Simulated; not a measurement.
# Molecular dynamics of CH4Zn (part 2 of 5)

CH4Zn, SMILES [CH3][ZnH]; RKS revPBE-D4/def2-SVP. It belongs to a series of runs on one base structure; here: dynamics from the start.

Geometry of the input (Å):
```
C  -0.1637  -0.4135  -0.5648
Zn 0.3083  0.6996  0.9736
H  0.6391  -1.1451  -0.8000
H  -1.0948  -0.9909  -0.3786
H  -0.3306  0.2003  -1.4761
H  0.6837  1.5857  2.1997
```

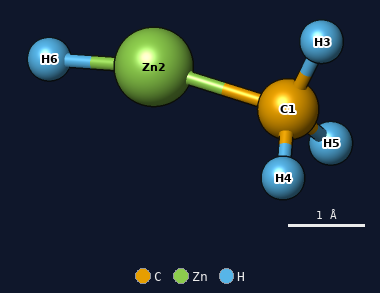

**Figure 1.** The geometry at step 148 of the log (ball-and-stick view, seen at a tilt; atoms are numbered from 1 in the order of the input).

### The program's output, continued
```
md step   113: t =    56.50 fs  T =   806.8 K  F+E_penalty+E_count = -49509.93109169 eV  E_kin = 0.625684 eV  (28 SCF iters, 3 dispersion substeps)
md step   114: t =    57.00 fs  T =   899.4 K  F+E_penalty+E_count = -49509.90728708 eV  E_kin = 0.697565 eV  (27 SCF iters, 3 dispersion substeps)
md step   115: t =    57.50 fs  T =  1000.2 K  F+E_penalty+E_count = -49509.86126208 eV  E_kin = 0.775738 eV  (27 SCF iters, 3 dispersion substeps)
md step   116: t =    58.00 fs  T =   929.1 K  F+E_penalty+E_count = -49509.81101549 eV  E_kin = 0.720574 eV  (27 SCF iters, 3 dispersion substeps)
md step   117: t =    58.50 fs  T =   960.8 K  F+E_penalty+E_count = -49509.76866774 eV  E_kin = 0.745142 eV  (26 SCF iters, 3 dispersion substeps)
md step   118: t =    59.00 fs  T =   926.5 K  F+E_penalty+E_count = -49509.74961388 eV  E_kin = 0.718545 eV  (27 SCF iters, 3 dispersion substeps)
md step   119: t =    59.50 fs  T =  1056.2 K  F+E_penalty+E_count = -49509.77066460 eV  E_kin = 0.819142 eV  (27 SCF iters, 3 dispersion substeps)
md step   120: t =    60.00 fs  T =  1040.0 K  F+E_penalty+E_count = -49509.80600652 eV  E_kin = 0.806617 eV  (27 SCF iters, 3 dispersion substeps)
md step   121: t =    60.50 fs  T =   994.1 K  F+E_penalty+E_count = -49509.84148493 eV  E_kin = 0.770994 eV  (27 SCF iters, 3 dispersion substeps)
md step   122: t =    61.00 fs  T =  1024.5 K  F+E_penalty+E_count = -49509.86928577 eV  E_kin = 0.794529 eV  (27 SCF iters, 3 dispersion substeps)
md step   123: t =    61.50 fs  T =  1071.3 K  F+E_penalty+E_count = -49509.88766812 eV  E_kin = 0.830861 eV  (27 SCF iters, 3 dispersion substeps)
md step   124: t =    62.00 fs  T =   863.0 K  F+E_penalty+E_count = -49509.90303137 eV  E_kin = 0.669299 eV  (28 SCF iters, 3 dispersion substeps)
md step   125: t =    62.50 fs  T =  1088.7 K  F+E_penalty+E_count = -49509.91233673 eV  E_kin = 0.844327 eV  (28 SCF iters, 3 dispersion substeps)
md step   126: t =    63.00 fs  T =  1158.3 K  F+E_penalty+E_count = -49509.90431833 eV  E_kin = 0.898345 eV  (28 SCF iters, 3 dispersion substeps)
md step   127: t =    63.50 fs  T =  1004.0 K  F+E_penalty+E_count = -49509.87826222 eV  E_kin = 0.778628 eV  (28 SCF iters, 3 dispersion substeps)
md step   128: t =    64.00 fs  T =   866.4 K  F+E_penalty+E_count = -49509.84411700 eV  E_kin = 0.671981 eV  (28 SCF iters, 3 dispersion substeps)
md step   129: t =    64.50 fs  T =   897.7 K  F+E_penalty+E_count = -49509.82067331 eV  E_kin = 0.696237 eV  (26 SCF iters, 3 dispersion substeps)
md step   130: t =    65.00 fs  T =   937.8 K  F+E_penalty+E_count = -49509.80882843 eV  E_kin = 0.727317 eV  (27 SCF iters, 3 dispersion substeps)
md step   131: t =    65.50 fs  T =  1019.8 K  F+E_penalty+E_count = -49509.81629727 eV  E_kin = 0.790885 eV  (27 SCF iters, 3 dispersion substeps)
md step   132: t =    66.00 fs  T =   914.8 K  F+E_penalty+E_count = -49509.85419366 eV  E_kin = 0.709516 eV  (26 SCF iters, 3 dispersion substeps)
md step   133: t =    66.50 fs  T =   958.7 K  F+E_penalty+E_count = -49509.91156814 eV  E_kin = 0.743522 eV  (26 SCF iters, 3 dispersion substeps)
md step   134: t =    67.00 fs  T =   965.7 K  F+E_penalty+E_count = -49509.96730832 eV  E_kin = 0.748985 eV  (27 SCF iters, 3 dispersion substeps)
md step   135: t =    67.50 fs  T =  1004.0 K  F+E_penalty+E_count = -49510.00893228 eV  E_kin = 0.778653 eV  (27 SCF iters, 3 dispersion substeps)
md step   136: t =    68.00 fs  T =  1052.4 K  F+E_penalty+E_count = -49510.02926245 eV  E_kin = 0.816222 eV  (27 SCF iters, 3 dispersion substeps)
md step   137: t =    68.50 fs  T =   873.6 K  F+E_penalty+E_count = -49510.03165258 eV  E_kin = 0.677531 eV  (28 SCF iters, 3 dispersion substeps)
md step   138: t =    69.00 fs  T =   842.8 K  F+E_penalty+E_count = -49510.02216485 eV  E_kin = 0.653636 eV  (27 SCF iters, 3 dispersion substeps)
md step   139: t =    69.50 fs  T =   719.2 K  F+E_penalty+E_count = -49509.99743685 eV  E_kin = 0.557780 eV  (27 SCF iters, 3 dispersion substeps)
md step   140: t =    70.00 fs  T =   658.2 K  F+E_penalty+E_count = -49509.96331735 eV  E_kin = 0.510457 eV  (27 SCF iters, 3 dispersion substeps)
md step   141: t =    70.50 fs  T =   680.1 K  F+E_penalty+E_count = -49509.93725813 eV  E_kin = 0.527479 eV  (27 SCF iters, 3 dispersion substeps)
md step   142: t =    71.00 fs  T =   713.7 K  F+E_penalty+E_count = -49509.92934323 eV  E_kin = 0.553491 eV  (27 SCF iters, 3 dispersion substeps)
md step   143: t =    71.50 fs  T =   697.6 K  F+E_penalty+E_count = -49509.92977881 eV  E_kin = 0.541024 eV  (27 SCF iters, 3 dispersion substeps)
md step   144: t =    72.00 fs  T =   667.1 K  F+E_penalty+E_count = -49509.93079189 eV  E_kin = 0.517348 eV  (27 SCF iters, 3 dispersion substeps)
md step   145: t =    72.50 fs  T =   798.3 K  F+E_penalty+E_count = -49509.93818779 eV  E_kin = 0.619121 eV  (26 SCF iters, 3 dispersion substeps)
md step   146: t =    73.00 fs  T =   859.5 K  F+E_penalty+E_count = -49509.94472927 eV  E_kin = 0.666580 eV  (28 SCF iters, 3 dispersion substeps)
md step   147: t =    73.50 fs  T =   884.0 K  F+E_penalty+E_count = -49509.94214297 eV  E_kin = 0.685614 eV  (28 SCF iters, 3 dispersion substeps)
md step   148: t =    74.00 fs  T =   910.8 K  F+E_penalty+E_count = -49509.92786392 eV  E_kin = 0.706370 eV  (27 SCF iters, 3 dispersion substeps)
md step   149: t =    74.50 fs  T =  1025.5 K  F+E_penalty+E_count = -49509.89739014 eV  E_kin = 0.795319 eV  (26 SCF iters, 3 dispersion substeps)
md step   150: t =    75.00 fs  T =   912.4 K  F+E_penalty+E_count = -49509.84126021 eV  E_kin = 0.707617 eV  (27 SCF iters, 3 dispersion substeps)
md step   151: t =    75.50 fs  T =   825.0 K  F+E_penalty+E_count = -49509.75948139 eV  E_kin = 0.639813 eV  (26 SCF iters, 3 dispersion substeps)
md step   152: t =    76.00 fs  T =   853.2 K  F+E_penalty+E_count = -49509.66300585 eV  E_kin = 0.661697 eV  (25 SCF iters, 3 dispersion substeps)
md step   153: t =    76.50 fs  T =   749.9 K  F+E_penalty+E_count = -49509.55661486 eV  E_kin = 0.581580 eV  (27 SCF iters, 3 dispersion substeps)
md step   154: t =    77.00 fs  T =   661.0 K  F+E_penalty+E_count = -49509.46135321 eV  E_kin = 0.512637 eV  (29 SCF iters, 3 dispersion substeps)
md step   155: t =    77.50 fs  T =   542.0 K  F+E_penalty+E_count = -49509.41269242 eV  E_kin = 0.420322 eV  (27 SCF iters, 3 dispersion substeps)
md step   156: t =    78.00 fs  T =   597.8 K  F+E_penalty+E_count = -49509.44103634 eV  E_kin = 0.463601 eV  (27 SCF iters, 3 dispersion substeps)
md step   157: t =    78.50 fs  T =   806.2 K  F+E_penalty+E_count = -49509.54370565 eV  E_kin = 0.625289 eV  (27 SCF iters, 3 dispersion substeps)
md step   158: t =    79.00 fs  T =   869.4 K  F+E_penalty+E_count = -49509.65500232 eV  E_kin = 0.674237 eV  (26 SCF iters, 3 dispersion substeps)
md step   159: t =    79.50 fs  T =   922.0 K  F+E_penalty+E_count = -49509.71725740 eV  E_kin = 0.715101 eV  (26 SCF iters, 3 dispersion substeps)
md step   160: t =    80.00 fs  T =   886.8 K  F+E_penalty+E_count = -49509.72069656 eV  E_kin = 0.687759 eV  (27 SCF iters, 3 dispersion substeps)
md step   161: t =    80.50 fs  T =   821.0 K  F+E_penalty+E_count = -49509.68114171 eV  E_kin = 0.636715 eV  (28 SCF iters, 3 dispersion substeps)
md step   162: t =    81.00 fs  T =   762.6 K  F+E_penalty+E_count = -49509.62238225 eV  E_kin = 0.591424 eV  (27 SCF iters, 3 dispersion substeps)
md step   163: t =    81.50 fs  T =   709.8 K  F+E_penalty+E_count = -49509.57313178 eV  E_kin = 0.550461 eV  (27 SCF iters, 3 dispersion substeps)
md step   164: t =    82.00 fs  T =   779.4 K  F+E_penalty+E_count = -49509.54233966 eV  E_kin = 0.604494 eV  (27 SCF iters, 3 dispersion substeps)
md step   165: t =    82.50 fs  T =   641.6 K  F+E_penalty+E_count = -49509.52222215 eV  E_kin = 0.497563 eV  (27 SCF iters, 3 dispersion substeps)
these checks for a lower state are left out or cut short: starts, cluster_reference, orbital_swaps, neighbouring_geometries, increment
748 factors; their error is unknown
mean field evaluation 1312: about -49509.3124 eV, gradient 1.1e0 eV
mean field -49509.28272775 eV, -1819.4325816477 hartree, gradient 2.0e-5 eV, S^2 0.000000; 0 other end points of the search recorded, 0 dependent functions left out
the calculation of the forces begins
reference -49509.28277760 eV, -1819.4325834795 hartree; 20, 20 occupied and 45, 45 virtual orbitals, 748 factors
748 factors; their error is unknown
mean field -49509.28272775 eV, -1819.4325816477 hartree, gradient 2.0e-5 eV, S^2 0.000000; 1 other end points of the search recorded, 0 dependent functions left out
the calculation of the forces begins
reference -49509.28277760 eV, -1819.4325834795 hartree; 20, 20 occupied and 45, 45 virtual orbitals, 748 factors
md step   166: t =    83.00 fs  T =   577.9 K  F+E_penalty+E_count = -49509.51541073 eV  E_kin = 0.448188 eV  (25 SCF iters, 3 dispersion substeps)
```

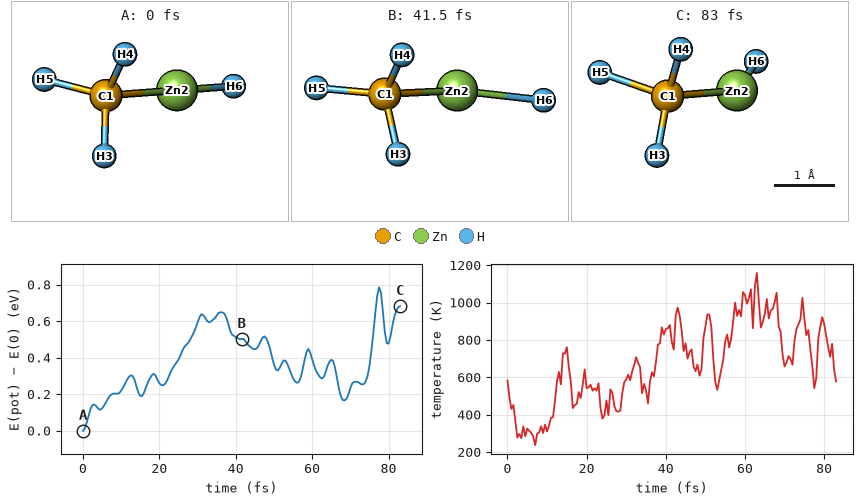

**Figure 2.** Frames of the molecular dynamics (ball-and-stick, seen at a tilt) above the curves, on which the letters mark them. The trajectory kept here has 167 frames over 83 fs. The temperature starts at 583 K, ranges from 237 to 1158 K and averages 826 K over the second half. The potential energy ends 0.682 eV above its first value. After an unweighted best fit of the last frame on the first, the root-mean-square displacement is 0.23 Å.

```
Total energy: -49509.51546057 eV, -1819.4411344212 hartree
Atom 0 at     0.130981    -0.604182    -0.589523 Å, force    -3.202083     1.691476    -1.454419 eV/Å
Atom 1 at    -0.006158     0.606309     0.922270 Å, force    -1.025744     0.584500    -0.077104 eV/Å
Atom 2 at     1.044718    -0.495401    -1.146343 Å, force     0.959484    -0.521547    -0.625740 eV/Å
Atom 3 at    -0.240636    -1.600410    -0.339459 Å, force     0.411378    -0.730697    -0.071242 eV/Å
Atom 4 at    -0.798920    -0.185111    -1.396526 Å, force     2.323902    -0.825158     2.046068 eV/Å
Atom 5 at    -0.790531     1.718914     1.759219 Å, force     0.533063    -0.198574     0.182437 eV/Å
Dipole moment:     0.196904    -0.102411     0.033406 e Å
```

### Trajectory as extended XYZ (Å, eV, eV/Å), 115 of the 167 frames kept, from step=0 to step=166
```
6
Properties=species:S:1:pos:R:3:forces:R:3 step=0 time_fs=0.0 energy=-49510.19787 temperature=583.3
C    -0.1637   -0.4135   -0.5648   -0.0005  -0.0014  -0.0022
Zn    0.3083    0.6996    0.9736    0.0006   0.0009   0.0021
H     0.6391   -1.1451   -0.8000    0.0005   0.0012   0.0022
H    -1.0948   -0.9909   -0.3786    0.0002   0.0006   0.0010
H    -0.3306    0.2003   -1.4761    0.0003   0.0017   0.0019
H     0.6837    1.5857    2.1997   -0.0012  -0.0031  -0.0050
6
Properties=species:S:1:pos:R:3:forces:R:3 step=1 time_fs=0.5 energy=-49510.18426 temperature=491.5
C    -0.1594   -0.4146   -0.5644   -0.7714  -0.3367   0.5533
Zn    0.3078    0.7002    0.9726    0.0330   0.0575   0.1364
H     0.6254   -1.1546   -0.7834    0.2593  -0.1676  -0.1353
H    -1.1093   -1.0004   -0.3638    0.5225   0.3633  -0.1087
H    -0.3371    0.1989   -1.4594   -0.0150   0.1452  -0.3406
H     0.6783    1.5850    2.2148   -0.0284  -0.0616  -0.1051
6
Properties=species:S:1:pos:R:3:forces:R:3 step=3 time_fs=1.5 energy=-49510.11289 temperature=452.2
C    -0.1541   -0.4174   -0.5623   -1.7954  -0.7306   1.3367
Zn    0.3064    0.7009    0.9698    0.0832   0.1615   0.3759
H     0.6035   -1.1725   -0.7509    0.6485  -0.4033  -0.3733
H    -1.1273   -1.0228   -0.3315    1.1625   0.8670  -0.2937
H    -0.3544    0.2023   -1.4316   -0.0312   0.2613  -0.7772
H     0.6680    1.5875    2.2367   -0.0676  -0.1559  -0.2684
6
Properties=species:S:1:pos:R:3:forces:R:3 step=4 time_fs=2.0 energy=-49510.07687 temperature=364.9
C    -0.1530   -0.4186   -0.5601   -2.0475  -0.8687   1.5573
Zn    0.3058    0.7012    0.9680    0.1091   0.2169   0.4786
H     0.5980   -1.1799   -0.7369    0.7136  -0.4205  -0.4540
H    -1.1313   -1.0317   -0.3105    1.3361   1.0206  -0.3849
H    -0.3651    0.2064   -1.4199   -0.0309   0.2415  -0.8727
H     0.6640    1.5910    2.2421   -0.0804  -0.1900  -0.3243
6
Properties=species:S:1:pos:R:3:forces:R:3 step=6 time_fs=3.0 energy=-49510.05444 temperature=296.8
C    -0.1529   -0.4225   -0.5564   -1.8958  -1.0243   1.7044
Zn    0.3053    0.7017    0.9648    0.1574   0.2819   0.6179
H     0.5984   -1.1976   -0.7151    0.5456  -0.1814  -0.5306
H    -1.1232   -1.0334   -0.2735    1.2824   1.0312  -0.4785
H    -0.3845    0.2170   -1.4012    0.0070   0.1192  -0.9162
H     0.6590    1.5919    2.2514   -0.0966  -0.2266  -0.3970
6
Properties=species:S:1:pos:R:3:forces:R:3 step=7 time_fs=3.5 energy=-49510.06349 temperature=274.7
C    -0.1525   -0.4259   -0.5540   -1.6982  -0.9129   1.5291
Zn    0.3048    0.7023    0.9635    0.1935   0.3073   0.6817
H     0.6001   -1.2079   -0.7100    0.4165  -0.0250  -0.5386
H    -1.1143   -1.0276   -0.2592    1.1200   0.9206  -0.4669
H    -0.3957    0.2211   -1.3979    0.0785  -0.0437  -0.7632
H     0.6586    1.5901    2.2586   -0.1103  -0.2462  -0.4421
6
Properties=species:S:1:pos:R:3:forces:R:3 step=9 time_fs=4.5 energy=-49510.08304 temperature=284.1
C    -0.1526   -0.4331   -0.5499   -1.0762  -0.3938   0.8796
Zn    0.3030    0.7030    0.9613    0.2729   0.3138   0.7409
H     0.6024   -1.2314   -0.7048    0.1278   0.3278  -0.5366
H    -1.0896   -1.0052   -0.2368    0.5112   0.5097  -0.3365
H    -0.4194    0.2344   -1.3986    0.2972  -0.5093  -0.2658
H     0.6630    1.5799    2.2679   -0.1329  -0.2483  -0.4816
6
Properties=species:S:1:pos:R:3:forces:R:3 step=10 time_fs=5.0 energy=-49510.07556 temperature=325.4
C    -0.1527   -0.4366   -0.5480   -0.7880  -0.0843   0.5794
Zn    0.3022    0.7036    0.9598    0.3074   0.2970   0.7466
H     0.6011   -1.2423   -0.7020    0.0426   0.4495  -0.5485
H    -1.0779   -0.9939   -0.2265    0.1755   0.2965  -0.2510
H    -0.4303    0.2427   -1.3980    0.4006  -0.7282  -0.0516
H     0.6655    1.5732    2.2689   -0.1380  -0.2306  -0.4750
6
Properties=species:S:1:pos:R:3:forces:R:3 step=12 time_fs=6.0 energy=-49510.04219 temperature=303.1
C    -0.1513   -0.4415   -0.5442   -0.1101   0.3776   0.0379
Zn    0.3007    0.7049    0.9557    0.3703   0.2716   0.7268
H     0.6085   -1.2588   -0.6929   -0.2213   0.7118  -0.5445
H    -1.0586   -0.9658   -0.2083   -0.4793  -0.1692  -0.0467
H    -0.4482    0.2505   -1.3989    0.5781  -1.0227   0.2386
H     0.6729    1.5575    2.2633   -0.1377  -0.1691  -0.4122
6
Properties=species:S:1:pos:R:3:forces:R:3 step=13 time_fs=6.5 energy=-49510.02283 temperature=283.5
C    -0.1500   -0.4437   -0.5429    0.1738   0.4804  -0.1205
Zn    0.3004    0.7055    0.9536    0.3899   0.2515   0.6947
H     0.6195   -1.2622   -0.6883   -0.4028   0.8358  -0.5312
H    -1.0537   -0.9524   -0.1991   -0.6734  -0.3563   0.0267
H    -0.4565    0.2506   -1.3974    0.6433  -1.0849   0.2894
H     0.6771    1.5485    2.2581   -0.1309  -0.1265  -0.3592
6
Properties=species:S:1:pos:R:3:forces:R:3 step=15 time_fs=7.5 energy=-49509.99855 temperature=298.4
C    -0.1481   -0.4485   -0.5420    0.5275   0.5377  -0.1515
Zn    0.3002    0.7061    0.9495    0.3974   0.1866   0.5930
H     0.6407   -1.2608   -0.6830   -0.6653   0.9409  -0.5084
H    -1.0477   -0.9321   -0.1756   -0.8355  -0.5921   0.0914
H    -0.4693    0.2432   -1.3895    0.6752  -1.0476   0.2023
H     0.6755    1.5275    2.2488   -0.0994  -0.0255  -0.2268
6
Properties=species:S:1:pos:R:3:forces:R:3 step=16 time_fs=8.0 energy=-49509.99467 temperature=305.1
C    -0.1481   -0.4508   -0.5425    0.6604   0.4716  -0.0016
Zn    0.3005    0.7062    0.9469    0.3777   0.1239   0.5183
H     0.6482   -1.2576   -0.6811   -0.7245   0.9405  -0.5110
H    -1.0443   -0.9285   -0.1656   -0.8722  -0.6581   0.1125
H    -0.4739    0.2362   -1.3809    0.6295  -0.9229   0.0164
H     0.6710    1.5124    2.2442   -0.0708   0.0449  -0.1347
6
Properties=species:S:1:pos:R:3:forces:R:3 step=17 time_fs=8.5 energy=-49509.99424 temperature=337.9
C    -0.1483   -0.4523   -0.5430    0.7211   0.4147   0.2192
Zn    0.3006    0.7063    0.9445    0.3486   0.0547   0.4255
H     0.6533   -1.2497   -0.6787   -0.7006   0.8576  -0.5319
H    -1.0411   -0.9266   -0.1584   -0.9004  -0.7225   0.1492
H    -0.4813    0.2257   -1.3708    0.5686  -0.7300  -0.2398
H     0.6678    1.4960    2.2380   -0.0372   0.1256  -0.0222
6
Properties=species:S:1:pos:R:3:forces:R:3 step=19 time_fs=9.5 energy=-49509.99169 temperature=346.5
C    -0.1484   -0.4545   -0.5436    0.5243   0.2975   0.8719
Zn    0.3002    0.7058    0.9402    0.2801  -0.0422   0.2974
H     0.6566   -1.2236   -0.6738   -0.4090   0.4713  -0.6196
H    -1.0381   -0.9304   -0.1492   -0.8009  -0.7594   0.1875
H    -0.4987    0.1994   -1.3486    0.3844  -0.2166  -0.8898
H     0.6569    1.4657    2.2331    0.0212   0.2494   0.1526
6
Properties=species:S:1:pos:R:3:forces:R:3 step=20 time_fs=10.0 energy=-49509.97811 temperature=310.4
C    -0.1481   -0.4560   -0.5439    0.3561   0.2544   1.2971
Zn    0.2998    0.7054    0.9385    0.2356  -0.0880   0.2546
H     0.6555   -1.2085   -0.6700   -0.1425   0.1878  -0.6846
H    -1.0368   -0.9360   -0.1487   -0.7413  -0.7554   0.2049
H    -0.5034    0.1864   -1.3361    0.2429   0.1000  -1.2945
H     0.6464    1.4505    2.2346    0.0492   0.3012   0.2225
6
Properties=species:S:1:pos:R:3:forces:R:3 step=22 time_fs=11.0 energy=-49509.94141 temperature=383.6
C    -0.1495   -0.4597   -0.5435    0.0129   0.5036   1.8286
Zn    0.2985    0.7050    0.9350    0.1559  -0.1495   0.2210
H     0.6452   -1.1803   -0.6701    0.5706  -0.4689  -0.8085
H    -1.0278   -0.9554   -0.1551   -0.8295  -0.8119   0.3212
H    -0.5136    0.1572   -1.3260    0.0047   0.5676  -1.8494
H     0.6255    1.4212    2.2448    0.0854   0.3591   0.2872
6
Properties=species:S:1:pos:R:3:forces:R:3 step=23 time_fs=11.5 energy=-49509.91981 temperature=386.2
C    -0.1514   -0.4608   -0.5441   -0.2732   0.6810   2.0411
Zn    0.2976    0.7047    0.9336    0.1111  -0.1713   0.2129
H     0.6410   -1.1643   -0.6706    0.9532  -0.8089  -0.8741
H    -1.0245   -0.9673   -0.1565   -0.8025  -0.7946   0.3380
H    -0.5201    0.1441   -1.3260   -0.0894   0.7170  -2.0208
H     0.6127    1.4045    2.2532    0.1009   0.3769   0.3030
```

The revPBE-D4/def2-SVP dynamics run behind this (6 atoms in its input) needed 3.7 min of wall time on one thread of Arm Neoverse V2. The command was `dft run input.yaml --threads 1 --pin off --max-ram 2048MiB --backend cpu --events-out ev --progress --plain --runs-dir out`. The host was shared, and the program was a development build.
